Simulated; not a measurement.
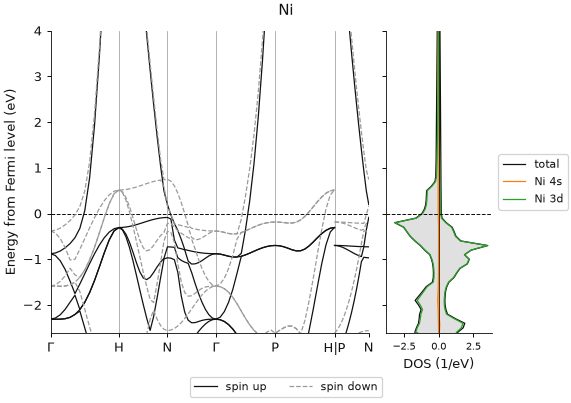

Band structure and density of states. Energies are counted from the Fermi level. The partial curves are projected on Löwdin-orthogonalised atomic shells. Spin-down states are drawn negative.

System: Ni, space group Im-3m, 1 atom in the cell, bcc type.

```
Ni
1.0
    -1.40054    1.40054    1.40054
     1.40054   -1.40054    1.40054
     1.40054    1.40054   -1.40054
Ni
1
Direct
  0.00000 0.00000 0.00000
```

Method: DFT PBE, scalar-relativistic, plane waves, PAW, spin-polarised, 20×20×20 k mesh, Gaussian smearing of 0.05 eV.

### Is there a gap at the Fermi level?

A metal: 1 spin-up and 4 spin-down bands cross the Fermi level along this path.

### Is the cell magnetic? Give the net moment.

The two spin channels differ: the cell has a net moment of 0.6 μB, with spin up in the majority.

### Which levels at H lie nearest to the Fermi level?

At H the nearest levels lie 0.31 eV below and 0.52 eV above the Fermi level.

Timing: the PBE single point behind this took 12 s (wall time) on 2 threads (processor not recorded). The program was a development build.
